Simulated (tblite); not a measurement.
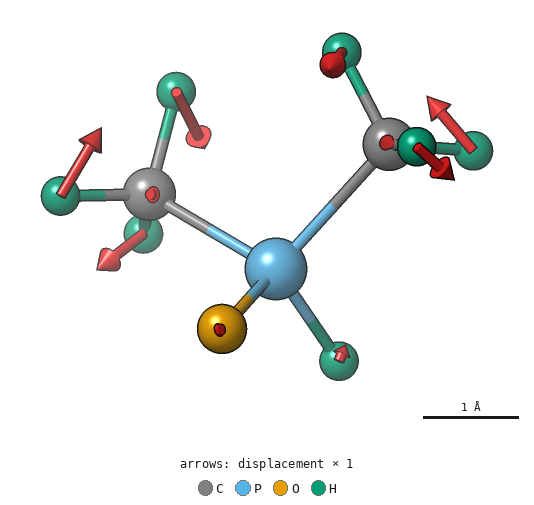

A relaxation of C2H7OP. The starting structure is drawn; red arrows show the displacements, at their true length. The two geometries are superimposed by the best rigid fit.

The picture is a ball-and-stick view, seen at a tilt.

These are results of tblite 0.8.0, GFN2-xTB geometry optimisation, gas phase, not measurements. 

Which element moves most?

Hydrogen: up to 1.09 Å, against 0.17 Å for carbon.

Describe the change and its energy.

The atom that moves furthest after the best rigid fit is an H atom (1.09 Å). By element the largest moves are H 1.09 Å, C 0.17 Å, O 0.12 Å, P 0.06 Å. Among the contacts that change: O–P 1.515 → 1.464 Å, C–H 1.123 → 1.085 Å, C–P 1.813 → 1.824 Å, C–P 1.834 → 1.823 Å. Bond angles that change, for instance: C–P–H 111.2° → 103.4°, H–C–H 115.3° → 108.5°, P–C–H 106.9° → 112.0°. Among other motions, groups turn about C–P by about 60°, C–P by about 45°. Over 90 geometry steps the energy falls by 0.353 eV.
